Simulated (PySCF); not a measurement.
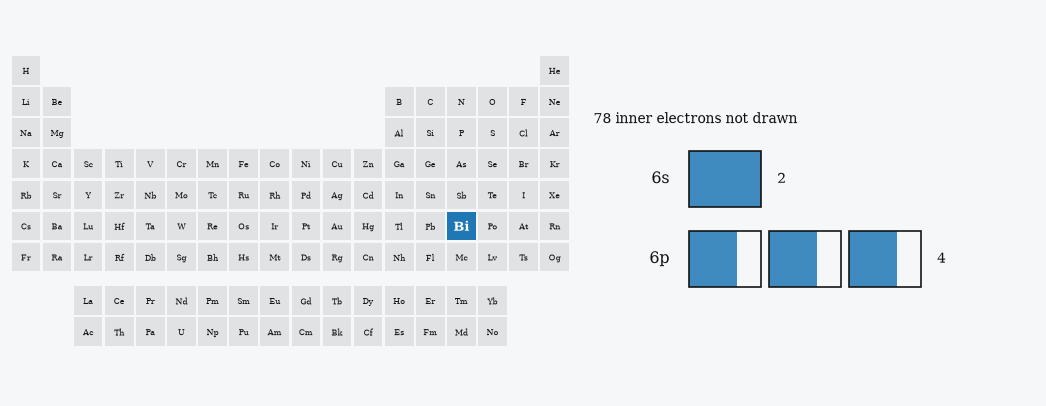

Fig. 1: Left, the place of bismuth in the periodic table; right, the outer shells of the nominal configuration: a box for each of the 2l + 1 orbitals, shaded by the share of the shell that is filled, with the electron count at the right.

**Bi⁻: atomic calculation**

System: Bi⁻, configuration 1s2 2s2 2p6 3s2 3p6 3d10 4s2 4p6 4d10 4f14 5s2 5p6 5d10 6s2 6p4, multiplicity 3.
Method: unrestricted M06-L, aug-cc-pwCVTZ-DK3 plus 1 even-tempered diffuse shell per l, spin-free X2C-1e, Gaussian nucleus (PySCF).

### Input file
```python
from pyscf import gto, scf, dft, mp, cc
import basis_set_exchange as bse
mol = gto.M(atom="Bi 0 0 0", charge=-1, spin=2, symmetry="D2h",
            basis=gto.basis.parse(bse.get_basis("aug-cc-pwCVTZ-DK3", elements=["Bi"], fmt="nwchem", augment_diffuse=1)),
            nucmod="G")
mf = dft.UKS(mol, xc="M06L").sfx2c1e()
mf.irrep_nelec = {'Ag': (12, 12), 'B1g': (3, 3), 'B2g': (3, 3), 'B3g': (3, 3), 'Au': (1, 1), 'B1u': (7, 6), 'B2u': (7, 7), 'B3u': (7, 6)}
mf.kernel()
```

The script is an equivalent of what the driver set up; the driver started from orbitals of its own, so the log can be shorter than this script's would be, and it computed the properties (radii, ⟨L²⟩, response) afterwards. It held the occupations shell by shell, which the script's counts by irreducible representation don't always enforce.

Hardware: 1 CPU thread, shared host.

### The program's output (extracts)
```
damping factor = 0
level_shift factor = 0
DIIS = <class 'pyscf.scf.diis.CDIIS'>
diis_start_cycle = 1
diis_space = 10
diis_damp = 0
SCF conv_tol = 1e-09
SCF conv_tol_grad = None
number electrons alpha = 43  beta = 41
XC functionals = M06L
    Y. Zhao and D. G. Truhlar.,  J. Chem. Phys. 125, 194101 (2006)
    Y. Zhao and D. G. Truhlar.,  J. Chem. Phys. 125, 194101 (2006)
    Y. Zhao and D. G. Truhlar.,  Theor. Chem. Acc. 120, 215 (2008)
cycle= 1 E= -21532.5093817451  delta_E= -0.0149  |g|= 0.111  |ddm|= 1.39
cycle= 2 E= -21532.5097647789  delta_E= -0.000383  |g|= 0.0776  |ddm|= 0.194
cycle= 3 E= -21532.51021491  delta_E= -0.00045  |g|= 0.0197  |ddm|= 0.0899
cycle= 4 E= -21532.5103090299  delta_E= -9.41e-05  |g|= 0.00146  |ddm|= 0.0213
cycle= 5 E= -21532.5103114461  delta_E= -2.42e-06  |g|= 0.000746  |ddm|= 0.0169
cycle= 6 E= -21532.5103123347  delta_E= -8.89e-07  |g|= 0.000272  |ddm|= 0.00439
cycle= 7 E= -21532.5103125106  delta_E= -1.76e-07  |g|= 7.06e-05  |ddm|= 0.00514
cycle= 8 E= -21532.5103125278  delta_E= -1.73e-08  |g|= 8.96e-06  |ddm|= 0.0023
cycle= 9 E= -21532.5103125282  delta_E= -3.53e-10  |g|= 1.82e-06  |ddm|= 0.000311
converged SCF energy = -21532.5103125282  <S^2> = 2.0061726  2S+1 = 3.0041122
```

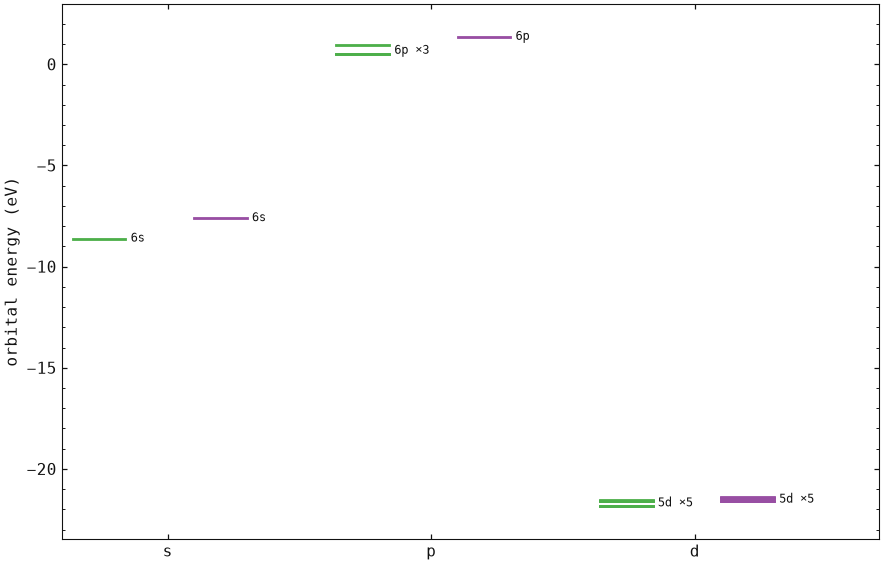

Fig. 2: Orbital energies of the mean field, from the top down to −21.8 eV, by angular momentum, α spin at the left of each column and β at the right; ×n counts the orbitals under one label. Empty levels that the record names by l alone aren't drawn. The highest filled orbital is 6p β at 1.35 eV, the lowest empty one p β at 0.972 eV. A filled level above zero isn't a property of the atom (see the remarks).

### Results in brief

- outcome: converged; a filled orbital lies above zero
- total energy: −21532.5103 hartree
- ⟨S²⟩: 2.006
- ⟨L²⟩: 2.06
- SCF iterations: 9
- CPU time: 8.8 s (integrals apart)

### Remarks

The highest filled orbital (6p, 1.35 eV) lies above zero. That is common for anions, where the functional's self-interaction leaves the outer electrons unbound; only the finite basis holds them, so such levels depend on it. The driver held the occupations shell by shell, and empty p levels lie below the filled 6p.
